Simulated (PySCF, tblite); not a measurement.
**C₇H₁₄BP: geometry, infrared bands and NMR shifts**

Wanted: the infrared bands and NMR shifts of C₇H₁₄BP (`[BH3-][P@+]1(C#CC)CC[C@@H]1C`), by calculation.

Computed with tblite 0.8.0 and PySCF 2.14.0, with density-fitted response routines of our own, on a single molecule in the gas phase. Atoms count from 0, in the outputs and in this text.

### Step 1. The starting structure

23 atoms, charge 0, multiplicity 1; geometry from: force field or distance geometry start.

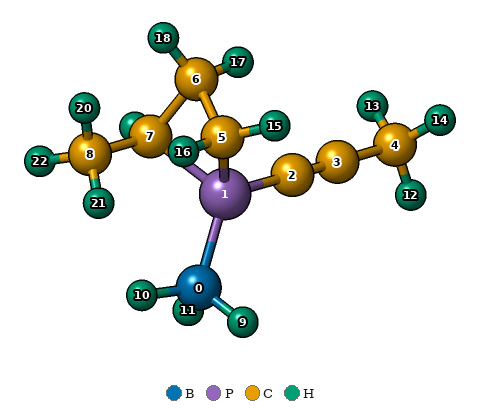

The starting geometry (boron blue, phosphorus purple, carbon amber, hydrogen teal), atoms numbered.

### Step 2. Geometry optimisation with GFN2-xTB

What the job is given:

```
{"job": {"kind": "relax", "xc": "GFN2-xTB", "basis": "xTB"}, "charge": 0, "multiplicity": 1}
B      0.079300    -1.348400    -1.977200
P      0.066400    -0.472200    -0.349500
C      1.607600     0.154300     0.234500
C      2.644300     0.587100     0.629400
C      3.934300     1.101400     1.154200
C     -1.086900    -1.021700     0.928300
C     -1.261500     0.451500     1.280200
C     -1.279400     0.698900    -0.226900
C     -2.601200     0.210000    -0.792800
H      0.636400    -2.378900    -1.928400
H     -1.027700    -1.465400    -2.473600
H      0.660100    -0.649000    -2.755900
H      4.689300     0.847000     0.404900
H      3.790700     2.183300     1.313700
H      4.179400     0.631500     2.120800
H     -0.647000    -1.643000     1.752400
H     -2.011600    -1.484300     0.566000
H     -0.338200     0.888700     1.722000
H     -2.215300     0.746200     1.725800
H     -0.981600     1.692200    -0.548600
H     -3.316300     0.164200     0.065200
H     -2.538500    -0.786800    -1.279500
H     -2.987300     0.920300    -1.554800
```

Started as:

```
$ OMP_NUM_THREADS=1 python probes_run.py task.json out
```

This one command runs all jobs of the session in turn.

Log:

```text
step      E/eV     max force
  0    -700.78640    4.118
  1    -701.12082    5.609
  2    -701.39707    2.594
  3    -701.61891    1.555
  4    -701.75753    0.697
  5    -701.81927    0.556
  6    -701.85750    0.427
  7    -701.90347    0.434
  8    -701.94746    0.485
  9    -701.98943    0.521
 10    -702.02402    0.460
 11    -702.05386    0.364
 12    -702.07961    0.354
 13    -702.10527    0.432
 14    -702.12866    0.369
 15    -702.14634    0.261
 16    -702.16244    0.280
 17    -702.17855    0.350
 18    -702.19294    0.383
 19    -702.20530    0.312
 20    -702.21505    0.217
 21    -702.22224    0.206
 22    -702.22899    0.276
 23    -702.23565    0.235
 24    -702.24038    0.119
 25    -702.24314    0.104
 26    -702.24529    0.130
 27    -702.24775    0.160
 28    -702.25059    0.127
 29    -702.25339    0.109
 30    -702.25603    0.113
 31    -702.25901    0.149
 32    -702.26290    0.171
 33    -702.26744    0.138
 34    -702.27166    0.139
 35    -702.27542    0.172
 36    -702.27963    0.187
 37    -702.28531    0.196
 38    -702.29249    0.167
 39    -702.29941    0.147
 40    -702.30499    0.152
 41    -702.31014    0.187
 42    -702.31378    0.175
 43    -702.31760    0.179
 44    -702.32154    0.120
 45    -702.32694    0.143
 46    -702.33040    0.170
 47    -702.33799    0.200
 48    -702.34468    0.183
 49    -702.35066    0.129
 50    -702.35306    0.164
 51    -702.35647    0.114
 52    -702.35875    0.108
 53    -702.36249    0.090
 54    -702.36389    0.094
 55    -702.36575    0.075
 56    -702.36685    0.075
 57    -702.36812    0.072
 58    -702.36932    0.085
 59    -702.37035    0.073
 60    -702.37097    0.051
 61    -702.37149    0.049
 62    -702.37212    0.067
 63    -702.37289    0.083
 64    -702.37363    0.077
 65    -702.37427    0.053
 66    -702.37492    0.089
 67    -702.37572    0.108
 68    -702.37664    0.094
 69    -702.37741    0.067
 70    -702.37799    0.060
 71    -702.37855    0.076
 72    -702.37913    0.077
 73    -702.37965    0.060
 74    -702.38002    0.039
 75    -702.38030    0.046
 76    -702.38060    0.056
 77    -702.38102    0.054
 78    -702.38155    0.058
 79    -702.38206    0.054
 80    -702.38248    0.048
 81    -702.38283    0.052
 82    -702.38316    0.050
 83    -702.38353    0.043
 84    -702.38396    0.054
 85    -702.38445    0.063
 86    -702.38493    0.053
 87    -702.38533    0.039
 88    -702.38564    0.036
 89    -702.38591    0.037
 90    -702.38615    0.038
 91    -702.38634    0.025
 92    -702.38646    0.022
 93    -702.38653    0.020
 94    -702.38660    0.025
 95    -702.38667    0.024
 96    -702.38675    0.016
 97    -702.38679    0.012
 98    -702.38682    0.011
 99    -702.38685    0.013
100    -702.38689    0.016
101    -702.38694    0.015
102    -702.38697    0.014
103    -702.38700    0.012
104    -702.38701    0.008
```

Relaxation path: (not every step is listed)

| step | energy from step 0 (eV) | largest force (eV/Å) |
| --- | --- | --- |
| 0 | 0.0000 | 4.1181 |
| 1 | -0.3344 | 5.6087 |
| 2 | -0.6107 | 2.5941 |
| 3 | -0.8325 | 1.5554 |
| 4 | -0.9711 | 0.6970 |
| 5 | -1.0329 | 0.5555 |
| 6 | -1.0711 | 0.4268 |
| 7 | -1.1171 | 0.4344 |
| 8 | -1.1611 | 0.4853 |
| 17 | -1.3922 | 0.3497 |
| 26 | -1.4589 | 0.1304 |
| 35 | -1.4890 | 0.1724 |
| 44 | -1.5351 | 0.1200 |
| 53 | -1.5761 | 0.0896 |
| 62 | -1.5857 | 0.0667 |
| 71 | -1.5922 | 0.0757 |
| 80 | -1.5961 | 0.0482 |
| 89 | -1.5995 | 0.0373 |
| 98 | -1.6004 | 0.0108 |
| 99 | -1.6005 | 0.0125 |
| 100 | -1.6005 | 0.0155 |
| 101 | -1.6005 | 0.0146 |
| 102 | -1.6006 | 0.0145 |
| 103 | -1.6006 | 0.0117 |
| 104 | -1.6006 | 0.0081 |

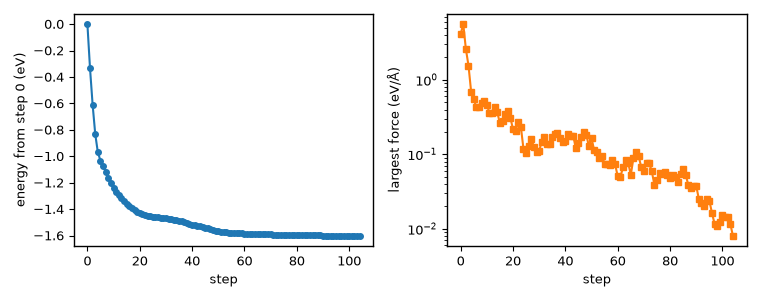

Energy and largest force along the relaxation.

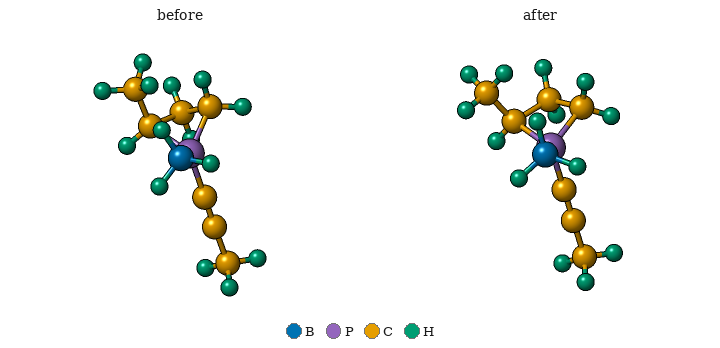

The geometry before (left) and after (right).

Distances of close pairs at the start and the end, largest changes first:

| bond | before (Å) | after (Å) | change (Å) |
| --- | --- | --- | --- |
| P1–C7 | 1.788 | 1.879 | +0.091 |
| B0–P1 | 1.849 | 1.923 | +0.074 |
| P1–C5 | 1.807 | 1.863 | +0.056 |
| C3–C4 | 1.485 | 1.443 | -0.041 |
| C5–H15 | 1.122 | 1.089 | -0.033 |
| C8–H20 | 1.118 | 1.090 | -0.028 |
| B0–H10 | 1.219 | 1.191 | -0.028 |
| C6–H17 | 1.113 | 1.090 | -0.023 |

The next job starts from the end point, and lists it.

### Step 3. Harmonic vibrations with GFN2-xTB

What the job is given:

```
{"job": {"kind": "ir", "xc": "GFN2-xTB", "basis": "xTB"}, "charge": 0, "multiplicity": 1}
B      0.113141    -1.528914    -2.097958
P     -0.007124    -0.546759    -0.448972
C      1.457678     0.169110     0.201178
C      2.527525     0.606474     0.546445
C      3.783265     1.149698     1.005550
C     -0.823475    -1.199157     1.093249
C     -1.476111     0.166312     1.364585
C     -1.284312     0.769882    -0.041958
C     -2.512401     0.659158    -0.928386
H      0.900666    -2.393471    -1.868289
H     -0.994554    -1.923894    -2.285495
H      0.495777    -0.743684    -2.906597
H      4.563252     0.943491     0.273165
H      3.698063     2.227891     1.140582
H      4.059561     0.693290     1.955857
H     -0.162251    -1.576258     1.871667
H     -1.550607    -1.971407     0.840724
H     -0.912679     0.727695     2.109645
H     -2.517232     0.113859     1.685459
H     -0.907114     1.795490    -0.042859
H     -3.304439     1.316942    -0.571329
H     -2.885938    -0.363375    -0.934203
H     -2.265446     0.934613    -1.951983
```

Log:

```text
mode    cm-1     km/mol
  1      17.9      0.03
  2      61.3      0.89
  3      64.4      0.91
  4      95.3      1.96
  5     105.0      4.49
  6     153.4      2.15
  7     164.6      0.81
  8     202.6      0.27
  9     231.6      4.09
 10     255.9      3.08
 11     266.9      2.90
 12     308.2      1.16
 13     324.6      2.30
 14     372.2      4.00
 15     434.5      0.76
 16     571.4     21.44
 17     642.8     56.99
 18     684.2     35.27
 19     713.0     32.59
 20     754.8      7.57
 21     762.4     17.07
 22     800.6     35.06
 23     870.1     15.46
 24     927.2      1.86
 25     994.3      1.74
 26    1004.4     11.25
 27    1015.8      6.78
 28    1016.5      5.40
 29    1022.4      0.54
 30    1074.7    207.60
 31    1093.4      2.33
 32    1106.3      1.80
 33    1134.5      5.10
 34    1169.3      1.26
 35    1177.5      5.04
 36    1195.3     32.95
 37    1203.3     16.10
 38    1205.2     21.10
 39    1274.4      0.09
 40    1290.4      3.73
 41    1381.8      2.65
 42    1407.4      2.98
 43    1432.9      0.82
 44    1443.5      7.10
 45    1445.3      7.73
 46    1477.8      2.17
 47    1488.8      3.04
 48    1492.7      2.43
 49    2312.8    137.24
 50    2434.5    173.75
 51    2441.8    166.46
 52    2450.0    142.43
 53    2940.6     23.98
 54    2974.4     16.76
 55    2984.9     37.28
 56    2993.6     17.04
 57    3001.8     33.94
 58    3003.6     14.32
 59    3005.5     14.67
 60    3007.3     55.30
 61    3011.8     19.72
 62    3023.5     26.73
 63    3031.3     13.83
```

Which atoms move in the most intense modes:

| cm⁻¹ | km/mol | atoms |
| --- | --- | --- |
| 643 | 57.0 | P1 39 %, B0 16 %, C7 13 % |
| 1075 | 207.6 | H10 28 %, H11 28 %, H9 27 %, B0 15 % |
| 2313 | 137.2 | C3 54 %, C2 45 % |
| 2434 | 173.8 | H9 79 % |
| 2442 | 166.5 | H10 79 % |
| 2450 | 142.4 | H11 83 % |
| 2985 | 37.3 | H16 48 %, H18 42 % |
| 3007 | 55.3 | H20 89 % |

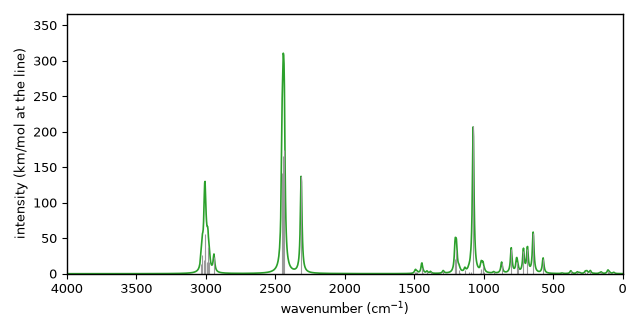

The infrared spectrum from these modes, unscaled. Lines are broadened to a width of 14 cm⁻¹ (Lorentzian).

### Step 4. Nuclear shieldings: PBE0/pcSseg-1

Same as in step 3 but for these lines:

```diff
@@ -1,2 +1,2 @@
-{"job": {"kind": "ir", "xc": "GFN2-xTB", "basis": "xTB"}, "charge": 0, "multiplicity": 1}
+{"job": {"kind": "nmr", "xc": "PBE0", "basis": "pcSseg-1"}, "charge": 0, "multiplicity": 1}
 B      0.113141    -1.528914    -2.097958
```

Level: GIAO PBE0/pcSseg-1 NMR shielding, non-relativistic, gas phase.

Log:

```text
coarse grid: 18992 points
cycle   1  E = -640.5922006954  dE =  1.074e+00  |g| = 5.466e-01  |ddm| = 4.557e+00
cycle   2  E = -640.6056785945  dE = -1.348e-02  |g| = 5.132e-01  |ddm| = 1.276e+00
cycle   3  E = -640.6786011961  dE = -7.292e-02  |g| = 7.392e-02  |ddm| = 5.829e-01
cycle   4  E = -640.6791195049  dE = -5.183e-04  |g| = 5.766e-02  |ddm| = 9.720e-02
cycle   5  E = -640.6799158202  dE = -7.963e-04  |g| = 1.231e-02  |ddm| = 5.421e-02
cycle   6  E = -640.6799557842  dE = -3.996e-05  |g| = 2.590e-03  |ddm| = 1.752e-02
cycle   7  E = -640.6799574577  dE = -1.674e-06  |g| = 9.071e-04  |ddm| = 3.874e-03
final grid: 176800 points
cycle   8  E = -640.7368140879  dE = -5.266e-05  |g| = 8.939e-03  |ddm| = 4.955e-02
cycle   9  E = -640.7368109044  dE =  3.183e-06  |g| = 9.810e-03  |ddm| = 1.650e-02
cycle  10  E = -640.7368349082  dE = -2.400e-05  |g| = 1.441e-03  |ddm| = 8.847e-03
cycle  11  E = -640.7368354312  dE = -5.230e-07  |g| = 4.407e-04  |ddm| = 1.880e-03
cycle  12  E = -640.7368354682  dE = -3.705e-08  |g| = 2.023e-04  |ddm| = 4.561e-04
cycle  13  E = -640.7368354788  dE = -1.055e-08  |g| = 3.064e-05  |ddm| = 2.218e-04
cycle  14  E = -640.7368354790  dE = -2.258e-10  |g| = 8.601e-06  |ddm| = 4.264e-05
converged SCF energy = -640.7368354790

GIAO shielding tensors (ppm)
atom      isotropic    diamagn.    paramagn.     s11        s22        s33       span
  0 B      147.696     188.320     -40.625    140.432    143.967    158.687     18.255
  1 P      307.555     967.516    -659.961    208.643    306.714    407.309    198.666
  2 C      105.534     266.943    -161.409     18.689     19.848    278.065    259.376
  3 C       71.580     275.847    -204.267    -13.290    -11.483    239.513    252.803
  4 C      180.731     255.026     -74.295    172.381    172.421    197.391     25.010
  5 C      158.931     255.964     -97.033    142.146    152.079    182.569     40.423
  6 C      157.136     252.528     -95.392    135.932    158.981    176.496     40.564
  7 C      145.656     254.133    -108.477    130.431    141.109    165.429     34.998
  8 C      168.694     247.187     -78.494    153.020    171.489    181.571     28.551
  9 H       30.785      28.641       2.144     27.463     29.449     35.444      7.981
 10 H       30.849      29.999       0.850     27.138     30.588     34.821      7.682
 11 H       30.914      29.067       1.847     27.807     29.149     35.786      7.979
 12 H       29.430      27.664       1.766     24.231     27.775     36.284     12.053
 13 H       29.510      30.082      -0.572     24.347     27.902     36.281     11.934
 14 H       29.505      29.009       0.496     24.361     27.836     36.316     11.955
 15 H       29.508      32.106      -2.598     26.065     27.097     35.363      9.298
 16 H       29.196      32.761      -3.565     26.435     27.182     33.972      7.537
 17 H       28.644      32.778      -4.135     25.689     26.866     33.377      7.688
 18 H       29.883      31.981      -2.098     25.938     27.197     36.515     10.577
 19 H       29.177      34.005      -4.828     24.526     29.437     33.569      9.042
 20 H       30.432      28.825       1.607     25.883     27.567     37.847     11.964
 21 H       30.218      31.177      -0.959     26.362     29.693     34.599      8.237
 22 H       30.206      29.886       0.320     25.420     28.474     36.723     11.303
```

Run time: 63 s. Hardware: 1 thread of Intel Xeon Platinum 8488C, shared host; peak memory 1.1 GiB.

The references, computed at this level on geometries of the same kind, shield at (ppm): 1H TMS 31.72, 13C TMS 186.9, 31P H3PO4 318.4, 11B BF3·OEt2 100.1. Their shielding less the atom's gives the shift. The references are single molecules in the gas phase, so shifts against H2O, NH3, PH3, H3PO4 or CFCl3 are not on the usual liquid scales and can be off by tens of ppm. Atoms listed in one row are averaged.

| atoms | environment | σ (ppm) | δ (ppm) | δ scaled to CDCl3 |
| --- | --- | --- | --- | --- |
| C3 | alkyne carbon | 71.6 | 115.3 | 110.7 |
| C2 | alkyne carbon | 105.5 | 81.4 | 77.5 |
| C7 | sp3 CH bonded to P | 145.7 | 41.3 | 38.4 |
| C6 | sp3 CH2 in a ring | 157.1 | 29.8 | 27.2 |
| C5 | sp3 CH2 bonded to P | 158.9 | 28.0 | 25.4 |
| C8 | methyl carbon | 168.7 | 18.2 | 15.9 |
| C4 | propargylic methyl carbon | 180.7 | 6.2 | 4.1 |
| H17 | hydrogen on an sp3 CH2 in a ring | 28.64 | 3.07 | 3.00 |
| H19 | hydrogen on an sp3 CH bonded to P | 29.18 | 2.54 | 2.50 |
| H16 | hydrogen on an sp3 CH2 bonded to P | 29.20 | 2.52 | 2.48 |
| H12, H13, H14 | hydrogen on a propargylic methyl carbon | 29.48 | 2.24 | 2.21 |
| H15 | hydrogen on an sp3 CH2 bonded to P | 29.51 | 2.21 | 2.19 |
| H18 | hydrogen on an sp3 CH2 in a ring | 29.88 | 1.83 | 1.83 |
| H20, H21, H22 | hydrogen on a methyl carbon | 30.29 | 1.43 | 1.45 |
| H9, H10, H11 | hydrogen on a boron bonded to P | 30.85 | 0.87 | – |
| B0 | boron bonded to P, 3 H | 147.7 | -47.6 | – |
| P1 | phosphorus bonded to 3 C, B, in a 4-membered ring | 307.6 | 10.8 | – |

The scaled column applies a straight-line fit of computed shieldings to shifts measured in CDCl3 (root-mean-square error 0.16 ppm for H, 1.9 ppm for C).

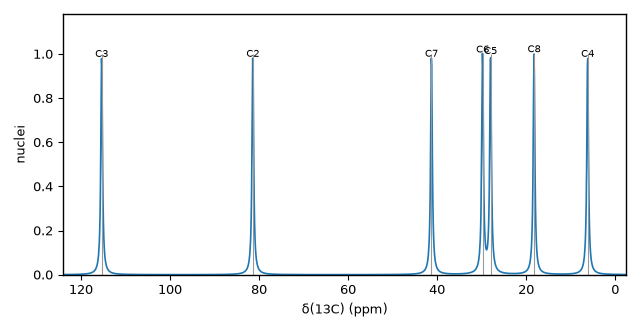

13C lines at the computed shifts, without couplings. Lines are broadened to a width of 0.44 ppm (Lorentzian).

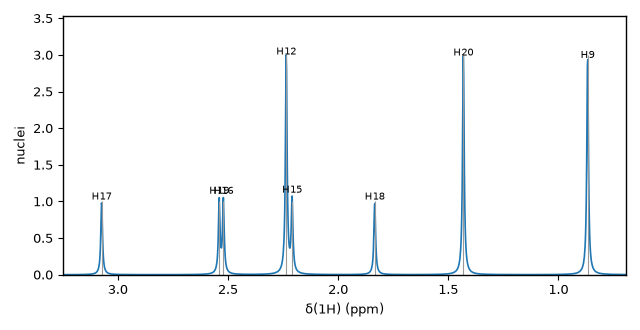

1H lines at the computed shifts, without couplings. Lines are broadened to a width of 0.01 ppm (Lorentzian).

The run also stored atomic charges by several schemes (e):

| atoms | Mulliken | IAO | Hirshfeld | ESP fit |
| --- | --- | --- | --- | --- |
| B0 | -0.13 | -0.67 | -0.16 | -0.29 |
| P1 | 0.36 | 1.04 | 0.39 | 0.54 |
| C2 | -0.10 | -0.34 | -0.12 | -0.50 |
| C3 | -0.34 | 0.02 | -0.01 | 0.31 |
| C4 | -0.18 | -0.44 | -0.09 | -0.58 |
| C5 | -0.33 | -0.45 | -0.10 | -0.19 |
| C6 | -0.14 | -0.26 | -0.07 | -0.23 |
| C7 | -0.47 | -0.27 | -0.05 | 0.19 |
| C8 | -0.19 | -0.42 | -0.11 | -0.48 |

ESP fit charges:

B0 -0.29; P1 0.54; C2 -0.50; C3 0.31; C4 -0.58; C5 -0.19; C6 -0.23; C7 0.19; C8 -0.48; H9 -0.04; H10 -0.07; H11 -0.05; H12 0.20; H13 0.19; H14 0.20; H15 0.11; H16 0.09; H17 0.08; H18 0.10; H19 0.03; H20 0.13; H21 0.15; H22 0.13

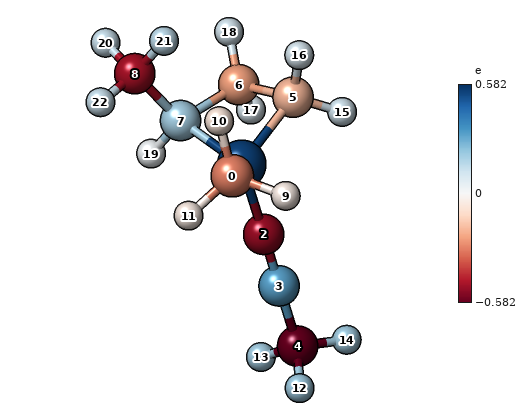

ESP fit charges, as colours on the atoms.

Mayer bond orders: B0–P1 0.84, P1–C2 0.91, C2–C3 2.62, C3–C4 1.22, P1–C5 0.98, C5–C6 0.99, C6–C7 0.96, C7–C8 1.02, C7–P1 0.93.

Ring of atoms P1, C5, C6, C7: NICS(0) -0.1, NICS(1) -0.7, NICS(1)zz 4.1 ppm (means of both faces).

Orbitals, density, ELF and potential are computed afterwards from the orbital file.

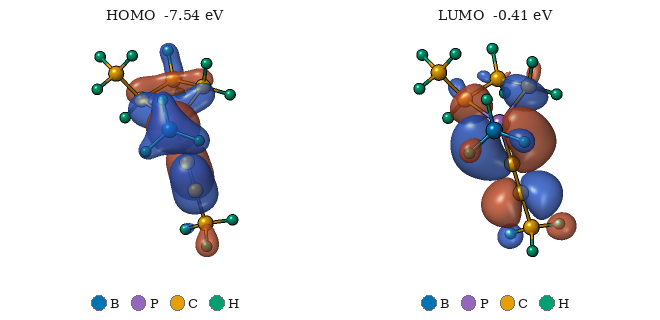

Frontier orbitals at PBE0/pcSseg-1; each surface holds 70 % of the orbital's density, blue and red mark the sign.

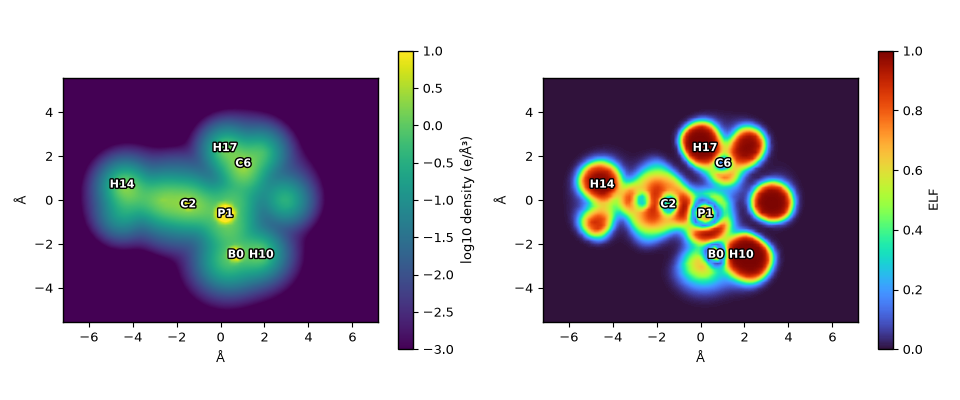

Density (left) and ELF (right) in a plane through or near 7 of the atoms.

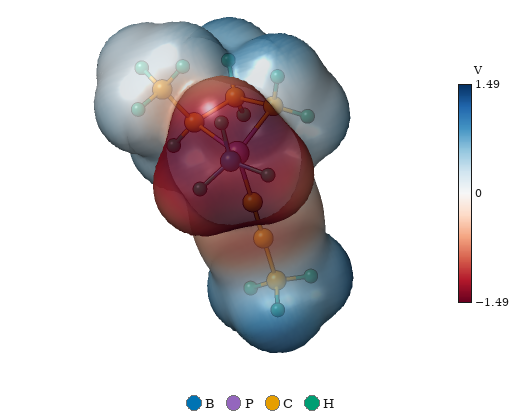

The potential that a unit positive charge feels on the 0.002 e/bohr³ surface, from -1.49 to 1.16 V.

### Step 5. What came out

```
                                                              quantity                                               value
                             strongest single infrared mode (GFN2-xTB)                               1075 cm⁻¹, 208 km/mol
                                          zero-point energy (GFN2-xTB)                                      117.2 kcal/mol
                                13C shifts against TMS (PBE0/pcSseg-1)        115.3, 81.4, 41.3, 29.8, 28.0, 18.2, 6.2 ppm
1H shifts against TMS (PBE0/pcSseg-1, means over atoms taken as alike)  3.07, 2.54, 2.52, 2.24, 2.21, 1.83, 1.43, 0.87 ppm
                           11B shifts against BF3·OEt2 (PBE0/pcSseg-1)                                           -47.6 ppm
                              31P shifts against H3PO4 (PBE0/pcSseg-1)                                            10.8 ppm
                                 surface potential, least and greatest                                  -1.49 V and 1.16 V
```

**Reading.** Relaxing lowered the energy by 1.601 eV in 104 steps; the close pair that moved most is P1–C7, from 1.788 to 1.879 Å. All 63 modes are real, so the xTB geometry is a minimum. The strongest single mode, at 1075 cm⁻¹, moves mainly H10, H11 and H9. Unscaled tight-binding wavenumbers are off by several per cent, some by more. Its intensities can rank the bands wrongly. By nearest atom (PBE0/pcSseg-1), the HOMO sits on C2, C3 about 18 % each; P1 15 % and the LUMO on P1 22 %; C3 22 %.
